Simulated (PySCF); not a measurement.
## C5H12Si: geometry relaxation

The run: geometry relaxation of C5H12Si, SMILES C=C[Si](C)(C)C. Method and program: PBE0-D3(BJ)/def2-SVP geometry optimisation from a GFN2-xTB Hessian, gas phase (PySCF 2.14.0).

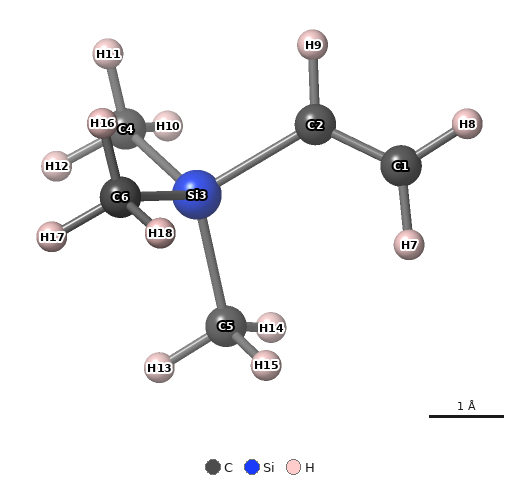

*The structure as given in the input (ball-and-stick view, seen at a tilt; atoms are numbered from 1 in the order of the input).*

Bond lengths as drawn: C–C 1.32 Å, C–H 1.08 to 1.09 Å and C–Si 1.90 to 1.91 Å.

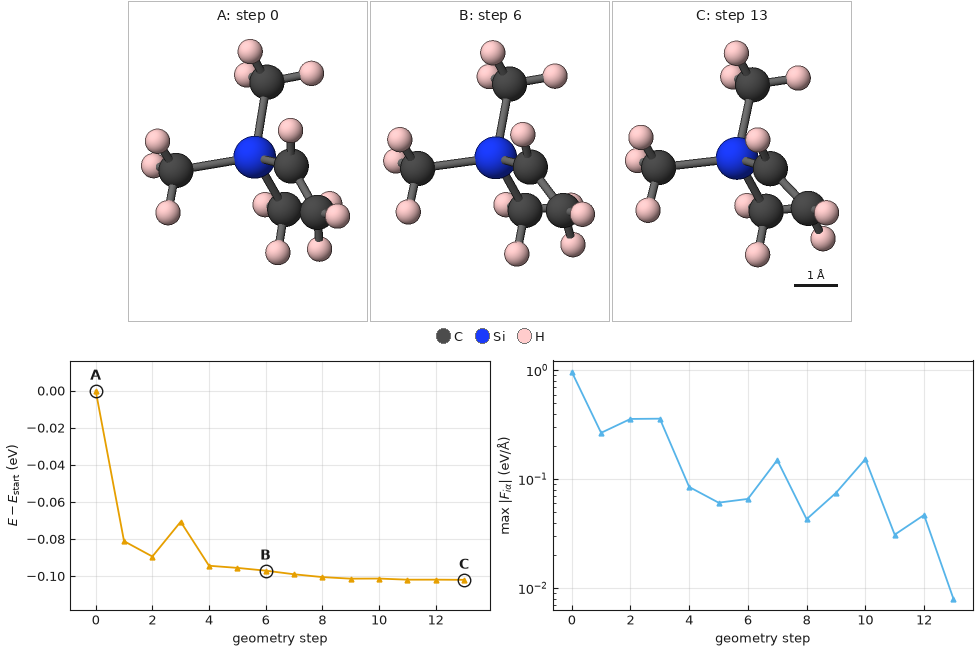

*Frames of the relaxation (ball-and-stick view, seen at a tilt) above the curves, on which the letters mark them (steps are counted from 0).*

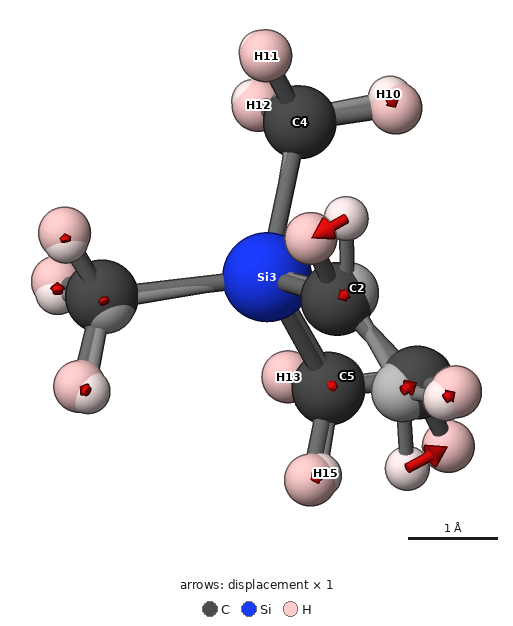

*Start (faint) and end (solid) with the displacements as red arrows, at true length (ball-and-stick view, seen at a tilt). The two geometries are laid on each other by the best rigid fit.*

Over 13 geometry steps the energy falls by 0.102 eV. The largest force component goes from 0.97 to 0.008 eV/Å. H7 moves most after the best rigid fit: 0.56 Å. By element the largest moves are H 0.56 Å, C 0.21 Å, Si 0.05 Å. Among the contacts that change: Si3–C4 1.907 → 1.884 Å, C1–H7 1.078 → 1.096 Å, C2–Si3 1.897 → 1.879 Å, C4–H10 1.086 → 1.101 Å. (Atoms are counted from 1 in the order of the input.)

The input and output of the run follow.

The input:
```
{"job": {"kind": "geom", "xc": "PBE0", "basis": "def2-SVP", "d3": "d3bj", "grid": 1, "maxiter": 40}, "charge": 0, "multiplicity": 1}
C      0.944501     0.899818    -2.231020
C     -0.137766     0.772078    -1.479649
Si    -0.178873    -0.076784     0.216365
C     -1.829296    -1.019137     0.376777
C      1.281781    -1.296069     0.369403
C     -0.051126     1.244159     1.589939
H      1.899571     0.509596    -1.917933
H      0.936143     1.395136    -3.190729
H     -1.066112     1.187204    -1.854752
H     -1.932179    -1.773499    -0.397496
H     -2.677744    -0.346501     0.294183
H     -1.904871    -1.522906     1.335616
H      1.267991    -1.813201     1.324295
H      1.252267    -2.048514    -0.413001
H      2.233639    -0.780130     0.290127
H     -0.870943     1.954106     1.533484
H     -0.073936     0.793183     2.577640
H      0.873697     1.806880     1.506177
```

The first line tells a small driver script what to run in PySCF; the rest is the geometry in Å.

Launch command:
```bash
OMP_NUM_THREADS=1 python <driver script> task.json out
```

The program's output:
```
step      E/eV     max force
  0    -13242.88653   1.0948
  1    -13242.96765   0.3231
  2    -13242.97593   0.4053
  3    -13242.95717   0.4744
  4    -13242.98091   0.0982
  5    -13242.98207   0.0635
  6    -13242.98356   0.0832
  7    -13242.98551   0.1774
  8    -13242.98703   0.0524
  9    -13242.98788   0.1038
 10    -13242.98783   0.1877
 11    -13242.98843   0.0354
 12    -13242.98842   0.0538
 13    -13242.98851   0.0086
```

Trajectory as extended XYZ (Å, eV, eV/Å), 12 of the 14 frames kept, from step=0 to step=13:
```
18
Properties=species:S:1:pos:R:3:forces:R:3 step=0 energy=-13242.88653
C     0.9445    0.8998   -2.2310    0.2020   0.0150  -0.1580
C    -0.1378    0.7721   -1.4796   -0.2840  -0.4230   0.9690
Si   -0.1789   -0.0768    0.2164    0.0070  -0.1250   0.1540
C    -1.8293   -1.0191    0.3768    0.7640   0.4360  -0.0570
C     1.2818   -1.2961    0.3694   -0.6780   0.6050  -0.1330
C    -0.0511    1.2442    1.5899   -0.0940  -0.6090  -0.6410
H     1.8996    0.5096   -1.9179    0.6080  -0.2600   0.1750
H     0.9361    1.3951   -3.1907   -0.0360   0.2920  -0.5250
H    -1.0661    1.1872   -1.8548   -0.4770   0.2350  -0.1870
H    -1.9322   -1.7735   -0.3975    0.0120  -0.3570  -0.4220
H    -2.6777   -0.3465    0.2942   -0.4020   0.3910  -0.0510
H    -1.9049   -1.5229    1.3356    0.0140  -0.2320   0.5170
H     1.2680   -1.8132    1.3243   -0.0640  -0.2000   0.5030
H     1.2523   -2.0485   -0.4130   -0.0770  -0.3490  -0.4160
H     2.2336   -0.7801    0.2901    0.4860   0.3010  -0.0220
H    -0.8709    1.9541    1.5335   -0.4350   0.3320  -0.0730
H    -0.0739    0.7932    2.5776   -0.0290  -0.2950   0.4780
H     0.8737    1.8069    1.5062    0.4830   0.2430  -0.1090
18
Properties=species:S:1:pos:R:3:forces:R:3 step=1 energy=-13242.96765
C     0.9451    0.8548   -2.2471    0.0970  -0.0520   0.0010
C    -0.1260    0.7948   -1.4528   -0.1570  -0.0920   0.2670
Si   -0.1773   -0.0752    0.2207    0.0040  -0.0220   0.0850
C    -1.8118   -1.0179    0.3757    0.2650   0.1350  -0.0370
C     1.2832   -1.2704    0.3654   -0.2350   0.2060  -0.0390
C    -0.0759    1.2308    1.5901   -0.0130  -0.2030  -0.2180
H     1.8915    0.3736   -1.9806    0.0450  -0.0440   0.0120
H     0.9364    1.3855   -3.2004    0.0010   0.0920  -0.1610
H    -1.0390    1.3054   -1.7917    0.0040   0.0210  -0.0080
H    -1.9108   -1.7795   -0.4063    0.0170  -0.1170  -0.1480
H    -2.6706   -0.3417    0.2899   -0.1210   0.1440  -0.0210
H    -1.8880   -1.5252    1.3446    0.0230  -0.0690   0.1800
H     1.2677   -1.7951    1.3280   -0.0370  -0.0570   0.1660
H     1.2580   -2.0274   -0.4268   -0.0360  -0.1140  -0.1450
H     2.2429   -0.7458    0.2937    0.1540   0.1190  -0.0060
H    -0.9176    1.9313    1.5383   -0.1530   0.0970  -0.0380
H    -0.0876    0.7701    2.5850   -0.0150  -0.1150   0.1540
H     0.8464    1.8172    1.5039    0.1570   0.0710  -0.0450
18
Properties=species:S:1:pos:R:3:forces:R:3 step=2 energy=-13242.97593
C     0.9274    0.8111   -2.2713   -0.0950  -0.0990   0.2600
C    -0.1221    0.8233   -1.4297    0.0970   0.0940  -0.2360
Si   -0.1718   -0.0650    0.2277   -0.0160  -0.0050   0.0180
C    -1.7908   -1.0220    0.3643    0.0290   0.0250  -0.0020
C     1.2884   -1.2465    0.3683   -0.0210   0.0400  -0.0130
C    -0.0901    1.2244    1.6021   -0.0050  -0.0430  -0.0200
H     1.8558    0.2473   -2.0533   -0.3580   0.1830  -0.0510
H     0.9171    1.3667   -3.2164    0.0290  -0.0220  -0.0140
H    -1.0150    1.4165   -1.7238    0.3420  -0.1830   0.0610
H    -1.8667   -1.7963   -0.4143    0.0150  -0.0080  -0.0240
H    -2.6579   -0.3519    0.2560   -0.0110   0.0220  -0.0040
H    -1.8746   -1.5187    1.3433    0.0090  -0.0110   0.0310
H     1.2647   -1.7780    1.3319   -0.0150  -0.0070   0.0290
H     1.2686   -2.0012   -0.4322   -0.0090  -0.0190  -0.0260
H     2.2500   -0.7144    0.3084    0.0210   0.0270  -0.0010
H    -0.9209    1.9419    1.5244   -0.0330   0.0200  -0.0090
H    -0.1449    0.7540    2.5964   -0.0040  -0.0230   0.0130
H     0.8497    1.7943    1.5475    0.0260   0.0100  -0.0110
18
Properties=species:S:1:pos:R:3:forces:R:3 step=4 energy=-13242.98091
C     0.9346    0.8213   -2.2621   -0.0500  -0.0200   0.0730
C    -0.1207    0.8079   -1.4358    0.0500   0.0300  -0.0790
Si   -0.1727   -0.0666    0.2272   -0.0050   0.0030   0.0010
C    -1.7955   -1.0119    0.3660   -0.0070  -0.0140   0.0020
C     1.2834   -1.2498    0.3678    0.0110  -0.0060   0.0030
C    -0.0861    1.2210    1.6001   -0.0080   0.0130  -0.0130
H     1.8686    0.2946   -2.0222   -0.0850   0.0240  -0.0170
H     0.9244    1.3602   -3.2170    0.0020  -0.0070   0.0020
H    -1.0182    1.3640   -1.7527    0.0790  -0.0260   0.0170
H    -1.8817   -1.7765   -0.4222    0.0060   0.0020   0.0010
H    -2.6574   -0.3320    0.2706    0.0070   0.0000  -0.0010
H    -1.8760   -1.5187    1.3411    0.0030   0.0010  -0.0020
H     1.2578   -1.7797    1.3334   -0.0020   0.0040  -0.0020
H     1.2598   -2.0059   -0.4328    0.0000   0.0040   0.0020
H     2.2466   -0.7190    0.3064   -0.0030   0.0050   0.0010
H    -0.9411    1.9140    1.5530   -0.0010  -0.0030  -0.0060
H    -0.0938    0.7434    2.5925   -0.0060  -0.0110   0.0140
H     0.8347    1.8189    1.5160    0.0100   0.0000   0.0030
18
Properties=species:S:1:pos:R:3:forces:R:3 step=5 energy=-13242.98207
C     0.9259    0.8146   -2.2692   -0.0250  -0.0290   0.0480
C    -0.1215    0.8118   -1.4342    0.0270   0.0230  -0.0440
Si   -0.1711   -0.0645    0.2283    0.0080   0.0050   0.0100
C    -1.7916   -1.0146    0.3661    0.0070  -0.0040  -0.0080
C     1.2901   -1.2425    0.3676   -0.0100   0.0020   0.0010
C    -0.0898    1.2204    1.6047    0.0180  -0.0170   0.0100
H     1.8559    0.2793   -2.0362   -0.0610   0.0130  -0.0120
H     0.9130    1.3497   -3.2259   -0.0010   0.0050   0.0010
H    -1.0156    1.3759   -1.7443    0.0550  -0.0170   0.0130
H    -1.8795   -1.7711   -0.4294    0.0020  -0.0010   0.0000
H    -2.6540   -0.3344    0.2811   -0.0020  -0.0010  -0.0020
H    -1.8666   -1.5308    1.3366    0.0040   0.0000   0.0010
H     1.2673   -1.7713    1.3336    0.0000  -0.0010   0.0030
H     1.2675   -1.9990   -0.4325    0.0030  -0.0010   0.0000
H     2.2507   -0.7076    0.3042    0.0000   0.0060   0.0010
H    -0.9121    1.9476    1.5203   -0.0130   0.0090   0.0000
H    -0.1609    0.7436    2.5963   -0.0010   0.0060  -0.0190
H     0.8590    1.7783    1.5622   -0.0110   0.0010  -0.0020
18
Properties=species:S:1:pos:R:3:forces:R:3 step=6 energy=-13242.98356
C     0.9155    0.7979   -2.2789   -0.0380  -0.0170   0.0480
C    -0.1185    0.8217   -1.4272    0.0480   0.0160  -0.0660
Si   -0.1679   -0.0596    0.2320    0.0010   0.0070  -0.0100
C    -1.7854   -1.0151    0.3605   -0.0130  -0.0040   0.0000
C     1.2943   -1.2350    0.3702    0.0200  -0.0100   0.0040
C    -0.0935    1.2208    1.6116    0.0110   0.0130   0.0340
H     1.8348    0.2386   -2.0602   -0.0600   0.0170  -0.0140
H     0.9011    1.3341   -3.2356    0.0020  -0.0050   0.0170
H    -1.0025    1.4082   -1.7236    0.0490  -0.0150   0.0120
H    -1.8664   -1.7702   -0.4377    0.0010   0.0080   0.0130
H    -2.6497   -0.3368    0.2724    0.0070  -0.0150   0.0000
H    -1.8628   -1.5330    1.3303    0.0000   0.0030  -0.0130
H     1.2638   -1.7744    1.3309    0.0060   0.0090  -0.0180
H     1.2805   -1.9833   -0.4386    0.0050   0.0130   0.0200
H     2.2541   -0.6953    0.3210   -0.0220  -0.0140   0.0010
H    -0.9109    1.9545    1.5196    0.0180  -0.0180   0.0070
H    -0.1800    0.7399    2.6007    0.0040   0.0240  -0.0350
H     0.8605    1.7726    1.5821   -0.0400  -0.0140   0.0010
18
Properties=species:S:1:pos:R:3:forces:R:3 step=7 energy=-13242.98551
C     0.8991    0.7642   -2.2979   -0.0300  -0.0370   0.0800
C    -0.1059    0.8456   -1.4137    0.0420   0.0550  -0.1370
Si   -0.1625   -0.0501    0.2365   -0.0120   0.0160  -0.0150
C    -1.7757   -1.0140    0.3455   -0.0470  -0.0140   0.0020
C     1.3020   -1.2203    0.3755    0.0310  -0.0270   0.0090
C    -0.1046    1.2171    1.6276   -0.0060   0.0340   0.0100
H     1.7899    0.1435   -2.1128   -0.1500   0.0910  -0.0260
H     0.8867    1.3100   -3.2503    0.0150  -0.0270   0.0420
H    -0.9627    1.4908   -1.6778    0.1310  -0.0800   0.0250
H    -1.8372   -1.7757   -0.4491   -0.0030   0.0230   0.0320
H    -2.6435   -0.3417    0.2372    0.0310  -0.0350   0.0070
H    -1.8648   -1.5247    1.3188   -0.0040   0.0070  -0.0340
H     1.2746   -1.7552    1.3389    0.0070   0.0090  -0.0240
H     1.2882   -1.9733   -0.4291    0.0090   0.0140   0.0190
H     2.2595   -0.6774    0.3213   -0.0170  -0.0160   0.0020
H    -0.9344    1.9383    1.5466    0.0190  -0.0200   0.0030
H    -0.1812    0.7237    2.6100    0.0030   0.0100   0.0010
H     0.8392    1.7849    1.6021   -0.0170  -0.0050   0.0050
18
Properties=species:S:1:pos:R:3:forces:R:3 step=8 energy=-13242.98703
C     0.8969    0.7604   -2.2986    0.0140  -0.0020  -0.0130
C    -0.1032    0.8471   -1.4134   -0.0200   0.0160  -0.0200
Si   -0.1622   -0.0492    0.2368   -0.0100   0.0050  -0.0140
C    -1.7753   -1.0148    0.3442   -0.0180  -0.0030   0.0090
C     1.3018   -1.2210    0.3782    0.0290  -0.0090   0.0000
C    -0.1050    1.2204    1.6262   -0.0220   0.0170  -0.0070
H     1.7808    0.1360   -2.1145   -0.0430   0.0240  -0.0180
H     0.8868    1.3069   -3.2500    0.0120  -0.0200   0.0260
H    -0.9535    1.4962   -1.6761    0.0430  -0.0220   0.0150
H    -1.8426   -1.7657   -0.4591    0.0010   0.0080   0.0130
H    -2.6433   -0.3420    0.2511    0.0070  -0.0150   0.0010
H    -1.8582   -1.5389    1.3105   -0.0020   0.0050  -0.0170
H     1.2682   -1.7631    1.3373    0.0040   0.0100  -0.0170
H     1.2948   -1.9683   -0.4316    0.0040   0.0120   0.0170
H     2.2595   -0.6774    0.3345   -0.0160  -0.0150   0.0010
H    -0.9413    1.9340    1.5509    0.0100  -0.0120  -0.0020
H    -0.1701    0.7284    2.6093    0.0000  -0.0040   0.0250
H     0.8327    1.7964    1.5939    0.0080   0.0050   0.0000
18
Properties=species:S:1:pos:R:3:forces:R:3 step=9 energy=-13242.98788
C     0.8864    0.7382   -2.3127   -0.0680   0.0230   0.0750
C    -0.0934    0.8606   -1.4070    0.0600  -0.0260  -0.0580
Si   -0.1582   -0.0418    0.2400   -0.0020  -0.0080   0.0050
C    -1.7710   -1.0120    0.3358    0.0160   0.0030   0.0020
C     1.3096   -1.2114    0.3799   -0.0180   0.0110   0.0020
C    -0.1138    1.2189    1.6399    0.0060   0.0030  -0.0050
H     1.7515    0.0856   -2.1465   -0.0110  -0.0090   0.0030
H     0.8782    1.2839   -3.2630   -0.0020   0.0090  -0.0130
H    -0.9255    1.5372   -1.6529    0.0160   0.0030  -0.0030
H    -1.8321   -1.7591   -0.4708    0.0020  -0.0050  -0.0060
H    -2.6408   -0.3431    0.2416   -0.0080   0.0070  -0.0010
H    -1.8574   -1.5414    1.2980    0.0010  -0.0020   0.0070
H     1.2824   -1.7491    1.3405   -0.0010  -0.0050   0.0130
H     1.3009   -1.9627   -0.4249   -0.0010  -0.0070  -0.0110
H     2.2652   -0.6673    0.3286    0.0150   0.0110   0.0010
H    -0.9530    1.9287    1.5636    0.0030  -0.0030  -0.0040
H    -0.1840    0.7203    2.6202    0.0010   0.0010  -0.0050
H     0.8218    1.7998    1.6193   -0.0090  -0.0040  -0.0020
18
Properties=species:S:1:pos:R:3:forces:R:3 step=11 energy=-13242.98843
C     0.8795    0.7339   -2.3148    0.0280  -0.0040  -0.0180
C    -0.0899    0.8663   -1.4027   -0.0310  -0.0020   0.0170
Si   -0.1579   -0.0425    0.2406    0.0030   0.0030   0.0020
C    -1.7690   -1.0147    0.3335   -0.0010   0.0030  -0.0050
C     1.3106   -1.2102    0.3824   -0.0020   0.0010  -0.0020
C    -0.1149    1.2191    1.6389   -0.0030  -0.0090  -0.0020
H     1.7316    0.0616   -2.1598   -0.0010  -0.0020  -0.0030
H     0.8756    1.2874   -3.2610    0.0010   0.0010  -0.0020
H    -0.9089    1.5622   -1.6377    0.0010   0.0010   0.0050
H    -1.8224   -1.7678   -0.4682    0.0000  -0.0010   0.0000
H    -2.6406   -0.3490    0.2284    0.0050  -0.0010   0.0010
H    -1.8602   -1.5373    1.2991    0.0010  -0.0030   0.0050
H     1.2791   -1.7524    1.3407    0.0000   0.0000   0.0020
H     1.3078   -1.9581   -0.4261    0.0000  -0.0010  -0.0010
H     2.2658   -0.6636    0.3387    0.0000   0.0020   0.0000
H    -0.9570    1.9247    1.5629   -0.0070   0.0070  -0.0010
H    -0.1802    0.7223    2.6201   -0.0020  -0.0020   0.0040
H     0.8178    1.8036    1.6144    0.0080   0.0060  -0.0020
18
Properties=species:S:1:pos:R:3:forces:R:3 step=12 energy=-13242.98842
C     0.8766    0.7249   -2.3194   -0.0300   0.0080   0.0430
C    -0.0869    0.8698   -1.4005    0.0260  -0.0030  -0.0470
Si   -0.1566   -0.0399    0.2419   -0.0010  -0.0050   0.0010
C    -1.7663   -1.0148    0.3311    0.0040  -0.0120   0.0060
C     1.3120   -1.2071    0.3846    0.0090  -0.0010   0.0010
C    -0.1183    1.2206    1.6411   -0.0020  -0.0020  -0.0040
H     1.7222    0.0421   -2.1700   -0.0230   0.0110   0.0000
H     0.8737    1.2791   -3.2653    0.0000  -0.0020   0.0000
H    -0.8995    1.5762   -1.6296    0.0240  -0.0140   0.0010
H    -1.8251   -1.7551   -0.4824    0.0010   0.0040   0.0050
H    -2.6380   -0.3474    0.2431   -0.0080   0.0020  -0.0020
H    -1.8507   -1.5535    1.2890    0.0030   0.0080  -0.0080
H     1.2782   -1.7515    1.3418    0.0010   0.0030  -0.0040
H     1.3116   -1.9534   -0.4256    0.0000   0.0030   0.0050
H     2.2670   -0.6594    0.3445   -0.0050  -0.0040  -0.0010
H    -0.9623    1.9243    1.5648   -0.0010   0.0010  -0.0010
H    -0.1838    0.7228    2.6218   -0.0010  -0.0020   0.0060
H     0.8129    1.8077    1.6183    0.0040   0.0030   0.0000
18
Properties=species:S:1:pos:R:3:forces:R:3 step=13 energy=-13242.98851
C     0.8764    0.7278   -2.3184    0.0050   0.0020  -0.0010
C    -0.0870    0.8698   -1.4005   -0.0080   0.0020  -0.0020
Si   -0.1564   -0.0409    0.2414   -0.0040  -0.0020   0.0010
C    -1.7664   -1.0152    0.3311    0.0010   0.0000   0.0020
C     1.3123   -1.2080    0.3837   -0.0040   0.0030   0.0010
C    -0.1183    1.2193    1.6411    0.0030   0.0010   0.0010
H     1.7213    0.0449   -2.1698   -0.0060   0.0030  -0.0020
H     0.8737    1.2839   -3.2634    0.0010  -0.0030   0.0020
H    -0.8989    1.5764   -1.6290    0.0070  -0.0040   0.0020
H    -1.8211   -1.7629   -0.4755    0.0000  -0.0020  -0.0010
H    -2.6383   -0.3491    0.2325   -0.0020   0.0010   0.0000
H    -1.8550   -1.5444    1.2935    0.0000   0.0000   0.0010
H     1.2833   -1.7464    1.3442   -0.0010  -0.0020   0.0040
H     1.3071   -1.9591   -0.4216    0.0000  -0.0030  -0.0050
H     2.2670   -0.6615    0.3352    0.0070   0.0050   0.0000
H    -0.9604    1.9251    1.5625    0.0000   0.0000   0.0000
H    -0.1874    0.7215    2.6218    0.0000   0.0010  -0.0030
H     0.8147    1.8042    1.6206   -0.0030  -0.0010   0.0000
```

Summary:

```csv
quantity,value
outcome,converged
total energy,−486.670856 hartree
hardware,"1 CPU thread, shared host"
wall time,2 min
peak memory,0.6 GiB
```

Hardware used: one thread of Intel Xeon at 2.6 GHz. The machine was shared with other jobs.
